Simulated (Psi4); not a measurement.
Property calculation of SiNH3S

The run: property calculation of SiNH3S, SMILES N[Si]S. Method and program: PBE0/def2-TZVPP, RKS, dispersion D4 (Psi4 1.11).

The geometry was optimised with PBE0/def2-TZVP.

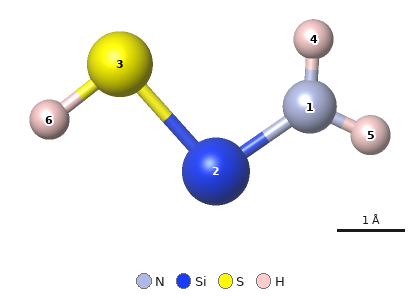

The input geometry (ball-and-stick view, seen on its broad side; atoms are numbered from 1 in the order of the input).

**Results in brief**

```csv
quantity,value
outcome,converged
total energy,−744.004115 hartree
dispersion energy,−0.004013 hartree
basis functions,157
HOMO,−6.65 eV
LUMO,−1.25 eV
dipole moment,1.51 D
hardware,"2 threads of Intel Xeon (Granite Rapids), 64 GiB of memory available, shared host"
wall time,9.3 s (CPU time 25 s)
peak memory,1.4 GiB
```

**The input (h3nssi.py)**
```python
import psi4

psi4.set_memory(3300000000)
psi4.set_num_threads(2)
psi4.set_output_file('psi4.out', False)

with open('h3nssi.xyz') as f:
    atoms = ''.join(f.readlines()[2:])
molecule = psi4.geometry('0 1\n' + atoms + 'symmetry c1')

psi4.set_options({
    'scf_type': 'df',
    'dft_radial_points': 99,
    'dft_spherical_points': 590,
})

energy_value, wavefunction = psi4.energy("pbe0-d4/def2-TZVPP", return_wfn=True)
psi4.oeprop(wavefunction, "DIPOLE", "MULLIKEN_CHARGES", "LOWDIN_CHARGES", "WIBERG_LOWDIN_INDICES")
print(f'total energy {energy_value:.8f} hartree = {energy_value * 27.211386:.5f} eV')
```

**File h3nssi.xyz**
```
6
H3NSSi
N     -0.904060     0.198290    -0.755320
Si     0.129880    -1.026380    -0.165230
S      1.270110     0.213240     1.188020
H     -0.915150     1.174490    -0.500440
H     -1.606290    -0.021940    -1.443580
H      2.042400    -0.802000     1.603490
```

Run as:
```bash
python h3nssi.py
```

**Log**
```
Psi4 1.11 release

   => Loading Basis Set <=

    Name: DEF2-TZVPP
    Role: ORBITAL
    Keyword: BASIS

   => PBE0-D4(BJ,EEQ)ATM: Empirical Dispersion <=

        a1 =       0.400856
        a2 =       5.029288
       alp =      16.000000
        s6 =       1.000000
        s8 =       1.200655
        s9 =       1.000000
        ga =       3.000000
        gc =       2.000000
        wf =       6.000000

         ---------------------------------------------------------
                                   SCF
                              RKS Reference
                        2 Threads,   3147 MiB Core
         ---------------------------------------------------------

  ==> Geometry <==

    Molecular point group: c1
    Full point group: C1

    Geometry (in Angstrom), charge = 0, multiplicity = 1:

       Center              X                  Y                   Z               Mass
    ------------   -----------------  -----------------  -----------------  -----------------
         N           -1.308075096203     0.442098216605    -1.046852010359    14.003074004430
         SI          -0.274135096203    -0.782571783395    -0.456762010359    27.976926534650
         S            0.866094903797     0.457048216605     0.896487989641    31.972071174400
         H           -1.319165096203     1.418298216605    -0.791972010359     1.007825032230
         H           -2.010305096203     0.221868216605    -1.735112010359     1.007825032230
         H            1.638384903797    -0.558191783395     1.311957989641     1.007825032230

  Running in c1 symmetry.

  Rotational constants: A =      0.61799  B =      0.14982  C =      0.12059 [cm^-1]
  Rotational constants: A =  18526.77973  B =   4491.50230  C =   3615.08641 [MHz]
  Nuclear repulsion =  134.736500335689101

  Charge       = 0
  Multiplicity = 1
  Electrons    = 40
  Nalpha       = 20
  Nbeta        = 20

  ==> Algorithm <==

  SCF Algorithm Type is DF.
  DIIS enabled.
  MOM disabled.
  Fractional occupation disabled.
  Guess Type is SAD.
  Energy threshold   = 1.00e-06
  Density threshold  = 1.00e-06
  Integral threshold = 1.00e-12

  ==> Primary Basis <==

  Basis Set: DEF2-TZVPP
    Blend: DEF2-TZVPP
    Number of shells: 57
    Number of basis functions: 157
    Number of Cartesian functions: 177
    Spherical Harmonics?: true
    Max angular momentum: 3

  ==> DFT Potential <==

   => LibXC <=

    Version 7.1.2

   => Composite Functional: PBE0-D4BJEEQATM <=

    PBE0-d4bjeeqatm Hyb-GGA Exchange-Correlation Functional

    Deriv               =              1
    GGA                 =           TRUE
    Meta                =          FALSE

    Exchange Hybrid     =           TRUE
    MP2 Hybrid          =          FALSE

   => Exchange Functionals <=

    0.7500   Perdew, Burke & Ernzerhof

   => Exact (HF) Exchange <=

    0.2500               HF

   => Correlation Functionals <=

    1.0000   Perdew, Burke & Ernzerhof

   => LibXC Density Thresholds  <==

    XC_HYB_GGA_XC_PBEH:  1.00E-15

   => Molecular Quadrature <=

    Radial Scheme          =       TREUTLER
    Pruning Scheme         =           NONE
    Nuclear Scheme         =       TREUTLER

    Blocking Scheme        =         OCTREE
    BS radius alpha        =              1
    Pruning alpha          =              1
    Radial Points          =             99
    Spherical Points       =            590
    Total Points           =         333739
    Total Blocks           =           2424
    Max Points             =            256
    Max Functions          =            154
    Weights Tolerance      =       1.00E-15

   => Loading Basis Set <=

    Name: (DEF2-TZVPP AUX)
    Role: JKFIT
    Keyword: DF_BASIS_SCF

  ==> Integral Setup <==

  DFHelper Memory: AOs need 0.075 GiB; user supplied 1.221 GiB.
  SCF_SUBTYPE=INCORE selected. In-core MEM_DF algorithm will be used.
  Using in-core AOs.

  ==> MemDFJK: Density-Fitted J/K Matrices <==

    J tasked:                   Yes
    K tasked:                   Yes
    wK tasked:                   No
    Memory [MiB]:              1250
    Algorithm:                 Core
    Schwarz Cutoff:           1E-12
    Mask sparsity (%):       4.1543
    Fitting Condition:        1E-10

   => Auxiliary Basis Set <=

  Basis Set: (DEF2-TZVPP AUX)
    Blend: DEF2-UNIVERSAL-JKFIT
    Number of shells: 119
    Number of basis functions: 387
    Number of Cartesian functions: 463
    Spherical Harmonics?: true
    Max angular momentum: 4

  Cached 100.0% of DFT collocation blocks in 1.084 [GiB].

  Minimum eigenvalue in the overlap matrix is 1.0514237787E-03.
  Reciprocal condition number of the overlap matrix is 1.6177362588E-04.
    Using symmetric orthogonalization.

  ==> Pre-Iterations <==

  SCF Guess: Superposition of Atomic Densities via on-the-fly atomic UHF (no occupation information).

   -------------------------
    Irrep   Nso     Nmo
   -------------------------
     A        157     157
   -------------------------
    Total     157     157
   -------------------------

  ==> Iterations <==

                           Total Energy        Delta E     RMS |[F,P]|

   @DF-RKS iter SAD:  -743.51403180247928   -7.43514e+02   0.00000e+00
   @DF-RKS iter   1:  -743.70366921606490   -1.89637e-01   5.69917e-03 DIIS/ADIIS
   @DF-RKS iter   2:  -743.10156291826752    6.02106e-01   8.20743e-03 DIIS/ADIIS
   @DF-RKS iter   3:  -743.97347156647743   -8.71909e-01   1.56512e-03 DIIS/ADIIS
   @DF-RKS iter   4:  -744.00279667848076   -2.93251e-02   3.44475e-04 DIIS/ADIIS
   @DF-RKS iter   5:  -744.00391791985555   -1.12124e-03   1.22038e-04 DIIS/ADIIS
   @DF-RKS iter   6:  -744.00409602253001   -1.78103e-04   3.73463e-05 DIIS
   @DF-RKS iter   7:  -744.00411442120878   -1.83987e-05   8.54936e-06 DIIS
   @DF-RKS iter   8:  -744.00411528502775   -8.63819e-07   1.95037e-06 DIIS
   @DF-RKS iter   9:  -744.00411533181364   -4.67859e-08   5.47516e-07 DIIS
  Energy and wave function converged.

  ==> Post-Iterations <==

   Electrons on quadrature grid:
      Ntotal   =   40.0000001259 ; deviation = 1.259e-07

    Orbital Energies [Eh]
    ---------------------

    Doubly Occupied:

       1A    -89.013058     2A    -66.262245     3A    -14.385863
       4A     -7.994232     5A     -5.929792     6A     -5.926370
       7A     -5.924313     8A     -5.337642     9A     -3.673316
      10A     -3.670714    11A     -3.667375    12A     -0.891109
      13A     -0.744086    14A     -0.530663    15A     -0.526917
      16A     -0.407727    17A     -0.370310    18A     -0.326513
      19A     -0.273222    20A     -0.244503

    Virtual:

      21A     -0.045887    22A      0.006023    23A      0.027774
      24A      0.050113    25A      0.088409    26A      0.101724
      27A      0.176464    28A      0.183729    29A      0.195510
      30A      0.203973    31A      0.230343    32A      0.235733
      33A      0.258105    34A      0.259664    35A      0.283806
      36A      0.318162    37A      0.325423    38A      0.367754
      39A      0.392811    40A      0.395023    41A      0.433406
      42A      0.459771    43A      0.466380    44A      0.474013
      45A      0.528680    46A      0.534671    47A      0.562838
      48A      0.589141    49A      0.612954    50A      0.640256
      51A      0.701080    52A      0.809763    53A      0.838169
      54A      0.851401    55A      0.902393    56A      0.939893
      57A      0.947023    58A      0.961883    59A      0.968876
      60A      0.988593    61A      1.019749    62A      1.036728
      63A      1.082606    64A      1.140184    65A      1.154414
      66A      1.183076    67A      1.236911    68A      1.238935
      69A      1.244123    70A      1.277131    71A      1.285588
      72A      1.334816    73A      1.350125    74A      1.458423
      75A      1.464916    76A      1.490960    77A      1.546741
      78A      1.551177    79A      1.576074    80A      1.603989
      81A      1.610898    82A      1.629532    83A      1.661151
      84A      1.711429    85A      1.733907    86A      1.763826
      87A      1.810124    88A      1.822508    89A      1.924851
      90A      1.943966    91A      1.997782    92A      2.058815
      93A      2.112452    94A      2.210890    95A      2.211103
      96A      2.391494    97A      2.475701    98A      2.572910
      99A      2.626392   100A      2.664825   101A      2.968570
     102A      2.979397   103A      3.083000   104A      3.139857
     105A      3.305111   106A      3.306604   107A      3.319286
     108A      3.331035   109A      3.423169   110A      3.515048
     111A      3.624945   112A      3.642296   113A      3.714583
     114A      3.811072   115A      3.878077   116A      3.890613
     117A      3.919715   118A      3.955369   119A      3.992295
     120A      4.008238   121A      4.031698   122A      4.198104
     123A      4.313154   124A      4.377742   125A      4.392132
     126A      4.403654   127A      4.417702   128A      4.497990
     129A      4.594971   130A      4.597053   131A      4.683759
     132A      4.725375   133A      4.851412   134A      4.879310
     135A      5.023512   136A      5.375881   137A      5.496979
     138A      5.590769   139A      5.671301   140A      5.692775
     141A      6.017740   142A      6.077998   143A      6.351035
     144A      6.434068   145A      6.488236   146A      6.742667
     147A      6.792417   148A      6.798197   149A      6.815834
     150A      6.890071   151A      7.262730   152A      8.899832
     153A      9.189332   154A      9.329989   155A     11.049857
     156A     19.835610   157A     32.532325

    Final Occupation by Irrep:
              A
    DOCC [    20 ]
    NA   [    20 ]
    NB   [    20 ]

  @DF-RKS Final Energy:  -744.00411533181364

   => Energetics <=

    Nuclear Repulsion Energy =            134.7365003356891009
    One-Electron Energy =               -1296.1785969711700091
    Two-Electron Energy =                 458.5072854911360309
    DFT Exchange-Correlation Energy =     -41.0652913853657040
    Empirical Dispersion Energy =          -0.0040128021029766
    VV10 Nonlocal Energy =                  0.0000000000000000
    Total Energy =                       -744.0041153318136367

Computation Completed

Properties will be evaluated at   0.000000,   0.000000,   0.000000 [a0]

Properties computed using the SCF density matrix

 Multipole Moments:

 ------------------------------------------------------------------------------------
     Multipole            Electronic (a.u.)      Nuclear  (a.u.)        Total (a.u.)
 ------------------------------------------------------------------------------------

 L = 1.  Multiply by 2.5417464519 to convert [e a0] to [Debye]
 Dipole X            :          1.1214076           -1.5646627           -0.4432551
 Dipole Y            :         -0.8134142            1.0080341            0.1946199
 Dipole Z            :          0.7791422           -1.1224036           -0.3432614
 Magnitude           :                                                    0.5934479

 ------------------------------------------------------------------------------------

	total time  =          7 seconds =       0.12 minutes

Properties will be evaluated at   0.000000,   0.000000,   0.000000 [a0]
OEProp: No title given, name of density matrix used for the following properties is 'SCF density'

 Multipole Moments:

 ------------------------------------------------------------------------------------
     Multipole            Electronic (a.u.)      Nuclear  (a.u.)        Total (a.u.)
 ------------------------------------------------------------------------------------

 L = 1.  Multiply by 2.5417464519 to convert [e a0] to [Debye]
 Dipole X            :          1.1214076           -1.5646627           -0.4432551
 Dipole Y            :         -0.8134142            1.0080341            0.1946199
 Dipole Z            :          0.7791422           -1.1224036           -0.3432614
 Magnitude           :                                                    0.5934479

 ------------------------------------------------------------------------------------
  Mulliken Charges: (a.u.)
   Center  Symbol    Alpha    Beta     Spin     Total
       1     N     3.68877  3.68877  0.00000 -0.37755
       2    SI     6.89601  6.89601  0.00000  0.20798
       3     S     8.14064  8.14064  0.00000 -0.28129
       4     H     0.41732  0.41732  0.00000  0.16536
       5     H     0.41365  0.41365  0.00000  0.17269
       6     H     0.44360  0.44360  0.00000  0.11280

   Total alpha = 20.00000, Total beta = 20.00000, Total charge =  0.00000

  Lowdin Charges: (a.u.)
   Center  Symbol    Alpha    Beta     Spin     Total
       1     N     3.44846  3.44846  0.00000  0.10308
       2    SI     7.04833  7.04833  0.00000 -0.09666
       3     S     7.86363  7.86363  0.00000  0.27274
       4     H     0.53236  0.53236  0.00000 -0.06472
       5     H     0.52970  0.52970  0.00000 -0.05940
       6     H     0.57752  0.57752  0.00000 -0.15505

  Total alpha = 20.00000, Total beta = 20.00000, Total charge = -0.00000

  Wiberg Bond Indices using Orthogonal Lowdin Orbitals:

  Irrep: 1 Size: 6 x 6

                 1                   2                   3                   4                   5

    1     0.00000000000000     1.66559766653822     0.11246853900272     1.13247234291842     1.13698456090670
    2     1.66559766653822     0.00000000000000     1.70805610965773     0.18991966431219     0.18873801460585
    3     0.11246853900272     1.70805610965773     0.00000000000000     0.01800797464689     0.01706268062608
    4     1.13247234291842     0.18991966431219     0.01800797464689     0.00000000000000     0.13074043109029
    5     1.13698456090670     0.18873801460585     0.01706268062608     0.13074043109029     0.00000000000000
    6     0.01049355512853     0.16188558825821     1.24315789554222     0.00211513601073     0.00236119089341

                 6

    1     0.01049355512853
    2     0.16188558825821
    3     1.24315789554222
    4     0.00211513601073
    5     0.00236119089341
    6     0.00000000000000

  Atomic Valences:

 #  #
 Irrep: 1
      1:    4.058016664494597
      2:    3.914197043372202
      3:    3.098753199475636
      4:    1.473255548978526
      5:    1.475886878122326
      6:    1.420013365833086
```

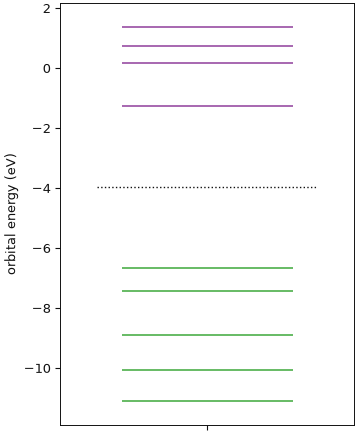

Orbital energies near the frontier; the dotted line parts filled from empty levels, and levels within 0.02 eV of each other stand side by side. Highest filled −6.65 eV, lowest empty −1.25 eV, 5.40 eV apart.

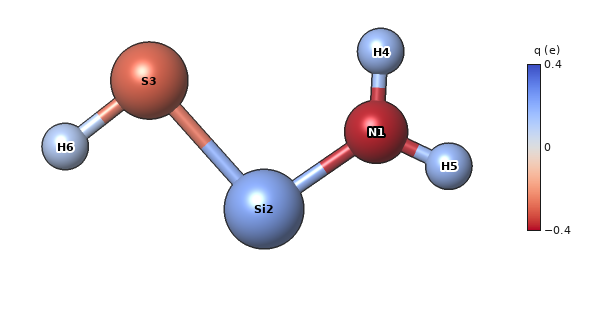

Mulliken charges, as the colour of each atom (ball-and-stick view, seen on its broad side; atoms are numbered from 1 in the order of the input). By element: N −0.38, Si +0.21, S −0.28 and H +0.11 to +0.17 e.
